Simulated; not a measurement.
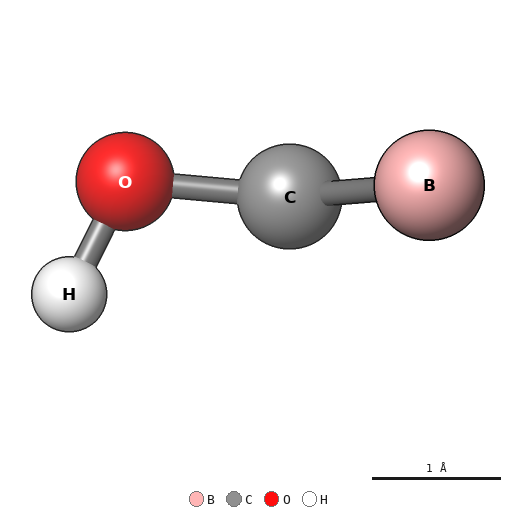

Every bond is drawn as one stick, whatever its order.

Computed geometry: PBE-D4/def2-SVP optimisation. No frequency run is at hand to confirm it as a minimum.

Which formula does it have?

Answer. CHBO, 4 atoms: 1 carbon, 1 hydrogen, 1 boron and 1 oxygen.

How many bonds of each kind are drawn?

Answer. 1 C–B, 1 C–O, 1 O–H. Sticks follow a distance rule.

How many atoms are distinct by symmetry?

Answer. 4: 1 B, 1 C, 1 O, 1 H.

Run time: the run behind this (4 atoms in its input) took 2.9 s of wall time on 2 threads of Intel Xeon Platinum 8488C. The host was shared, and the program was a development build.
